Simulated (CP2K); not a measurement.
# CH2Se (methaneselone) at PM6

What is the energy change on altering one bond length of CH2Se (methaneselone) at PM6? 

Program for the calculation: CP2K 2026.2.

4 further runs of the same task are left out: 2 that didn't finish, 2 set aside as unsound or not needed.

## 1. Starting point

The species is CH2Se (4 atoms), meant as a singlet with charge 0. SMILES: `C=[Se]`. The shape is that of a PBE0-D4/def2-TZVP optimisation.

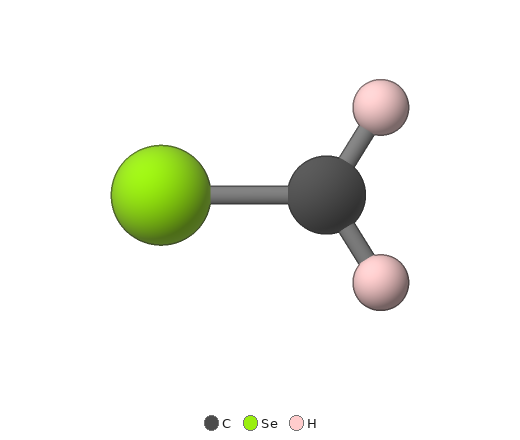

The structure, seen from a chosen angle (carbon dark grey, selenium green, hydrogen pink).

## 2. A single-point energy at PM6

Contents of molecule.inp:

```
&GLOBAL
   PROJECT_NAME molecule
   RUN_TYPE ENERGY
   PRINT_LEVEL MEDIUM
&END GLOBAL

&FORCE_EVAL
   METHOD QUICKSTEP
   &DFT
      &QS
         METHOD PM6
         EPS_DEFAULT 1.0E-10
         &SE
            &COULOMB
               CUTOFF [angstrom] 50
               RC_RANGE [angstrom] 0
            &END COULOMB
            &EXCHANGE
               CUTOFF [angstrom] 50
               RC_RANGE [angstrom] 0
            &END EXCHANGE
         &END SE
      &END QS
      &POISSON
         PERIODIC NONE
         POISSON_SOLVER ANALYTIC
      &END POISSON
      &SCF
         SCF_GUESS ATOMIC
         EPS_SCF 1.0E-06
         MAX_SCF 100
         ADDED_MOS 2
         &DIAGONALIZATION
            ALGORITHM STANDARD
         &END DIAGONALIZATION
         &MIXING
            METHOD DIRECT_P_MIXING
            ALPHA 0.4
         &END MIXING
      &END SCF
      &PRINT
         &MOMENTS
            PERIODIC F
            REFERENCE COM
            MAX_MOMENT 1
         &END MOMENTS
         &MO ON
            ENERGIES T
            OCCUPATION_NUMBERS T
            NDIGITS 6
            &EACH
               QS_SCF 0
            &END EACH
            ADD_LAST NUMERIC
         &END MO
         &HIRSHFELD OFF
         &END HIRSHFELD
      &END PRINT
   &END DFT
   &SUBSYS
      &CELL
         ABC 18.1 17.8 17.3
         PERIODIC NONE
      &END CELL
      &COORD
         UNIT bohr
         C     -0.2446061    -0.0518352    -0.1288415
         Se     2.6155888     0.5544079     1.3779505
         H     -1.1083811    -1.9156721    -0.1012326
         H     -1.2626016     1.4130994    -1.1478385
      &END COORD
      &TOPOLOGY
         &CENTER_COORDINATES
         &END CENTER_COORDINATES
      &END TOPOLOGY
   &END SUBSYS
&END FORCE_EVAL
```

Launch:

```bash
$ OMP_NUM_THREADS=1 cp2k.psmp molecule.inp > molecule.out
```

Output (excerpt; [...] marks lines left out):

```text
CP2K| version string:                                       CP2K version 2026.2
[...]
 GLOBAL| Method name                                                        CP2K
[...]
 GLOBAL| Run type                                                         ENERGY
[...]
                             - Atoms:                                          4
[...]
                             - Spherical basis functions:                     10
[...]
 Number of electrons:                                                         12
[...]
     1 P_Mix/Diag. 0.40E+00    0.0     0.73635616        -8.2675078409 -8.27E+00
[...]
    15 DIIS/Diag.  0.11E-06    0.0     0.00000021       -10.6305850431 -8.65E-13
  *** SCF run converged in    15 steps ***
  Core-core repulsion energy [eV]:                            291.92505285178351
  Core Hamiltonian energy [eV]:                              -437.35300027619292
  Two-electron integral energy [eV]:                         -287.68996560776918
  Electronic energy [eV]:                                    -581.19798308007751
  Total energy [eV]:                                         -289.27293022829400
  Atomic reference energy [eV]:                               291.25373712012214
  Heat of formation [kcal/mol]:                                45.67849569385633
[...]
 SE_DIPOLE| Moment [Debye]          1.47222670       0.31207297       0.77561031
 SE_DIPOLE| Derivative [a.u.]       0.00000000       0.00000000       0.00000000
 ENERGY| Total FORCE_EVAL ( QS ) energy [hartree]            -10.630585043126969
[...]
```

It took 0.26 s on 1 thread of Arm Neoverse V1, shared host.

## 3. The distorted shape, same level

Contents of molecule.inp:

```
&GLOBAL
 PROJECT_NAME molecule
 RUN_TYPE ENERGY
 PRINT_LEVEL MEDIUM
&END GLOBAL
&FORCE_EVAL
 METHOD QS
 &DFT
  # Quickstep
  &QS
   METHOD PM6
   EPS_DEFAULT 1.0E-10
   &SE
    &COULOMB
     CUTOFF [angstrom] 50
     RC_RANGE [angstrom] 0
    &END COULOMB
    &EXCHANGE
     CUTOFF [angstrom] 50
     RC_RANGE [angstrom] 0
    &END EXCHANGE
   &END SE
  &END QS
  # no periodic images
  &POISSON
   PERIODIC NONE
   POISSON_SOLVER ANALYTIC
  &END POISSON
  &SCF
   SCF_GUESS ATOMIC
   EPS_SCF 1.0E-06
   MAX_SCF 100
   ADDED_MOS 2
   &DIAGONALIZATION
    ALGORITHM STANDARD
   &END DIAGONALIZATION
   &MIXING
    METHOD DIRECT_P_MIXING
    ALPHA 0.4
   &END MIXING
  &END SCF
  # extra output
  &PRINT
   &MOMENTS
    PERIODIC F
    REFERENCE COM
    MAX_MOMENT 1
   &END MOMENTS
   &MO ON
    ENERGIES T
    OCCUPATION_NUMBERS T
    NDIGITS 6
    &EACH
     QS_SCF 0
    &END EACH
    ADD_LAST NUMERIC
   &END MO
   &HIRSHFELD OFF
   &END HIRSHFELD
  &END PRINT
 &END DFT
 # structure
 &SUBSYS
  &CELL
   ABC 18.1 17.9 17.3
   PERIODIC NONE
  &END CELL
  &COORD
   UNIT bohr
   C     -0.1150730     0.2276685    -0.1329819
   Se     2.7451220     0.8339116     1.3738101
   H     -1.1083811    -1.9156721    -0.1012326
   H     -1.1330684     1.6926031    -1.1519789
  &END COORD
  &TOPOLOGY
   &CENTER_COORDINATES
   &END CENTER_COORDINATES
  &END TOPOLOGY
 &END SUBSYS
&END FORCE_EVAL
```

Launch:

```bash
$ OMP_NUM_THREADS=1 cp2k.psmp molecule.inp > molecule.out
```

Output (excerpt; [...] marks lines left out):

```text
CP2K| version string:                                       CP2K version 2026.2
[...]
 GLOBAL| Method name                                                        CP2K
[...]
 GLOBAL| Run type                                                         ENERGY
[...]
                             - Atoms:                                          4
[...]
                             - Spherical basis functions:                     10
[...]
 Number of electrons:                                                         12
[...]
     1 P_Mix/Diag. 0.40E+00    0.0     0.75132140        -8.3389849930 -8.34E+00
[...]
    15 DIIS/Diag.  0.20E-06    0.0     0.00000032       -10.6199140437 -2.22E-12
  *** SCF run converged in    15 steps ***
  Core-core repulsion energy [eV]:                            285.76448900232316
  Core Hamiltonian energy [eV]:                              -436.01682412373498
  Two-electron integral energy [eV]:                         -277.46044488808008
  Electronic energy [eV]:                                    -574.74704656777499
  Total energy [eV]:                                         -288.98255756545183
  Atomic reference energy [eV]:                               291.25373712012214
  Heat of formation [kcal/mol]:                                52.37464890493879
[...]
 SE_DIPOLE| Moment [Debye]          1.66362043       0.51296032       0.83040047
 SE_DIPOLE| Derivative [a.u.]       0.00000000       0.00000000       0.00000000
 ENERGY| Total FORCE_EVAL ( QS ) energy [hartree]            -10.619914043652159
[...]
```

It took 0.26 s on 1 thread of Arm Neoverse V1, shared host.

## 4. Results

Level: PM6.

| quantity | value |
| --- | --- |
| first shape: total energy | -10.63059 Eh |
| first shape: dipole moment | 1.69 D |
| first shape: HOMO energy | -8.39 eV |
| first shape: LUMO energy | -1.67 eV |
| first shape: HOMO–LUMO gap | 6.72 eV |
| first shape: heat of formation | 45.7 kcal/mol |
| distorted shape: total energy | -10.61991 Eh |
| distorted shape: dipole moment | 1.93 D |
| distorted shape: HOMO energy | -8.32 eV |
| distorted shape: LUMO energy | -1.57 eV |
| distorted shape: HOMO–LUMO gap | 6.75 eV |
| distorted shape: heat of formation | 52.4 kcal/mol |
| energy change with the C1–H3 bond stretched from 1.087 to 1.250 Å | 0.290 eV |

**Reading.** With the C1–H3 bond stretched from 1.087 to 1.250 Å the energy rises by 0.29 eV (6.7 kcal/mol). The first shape isn't relaxed at this level, so the change isn't measured from a minimum.
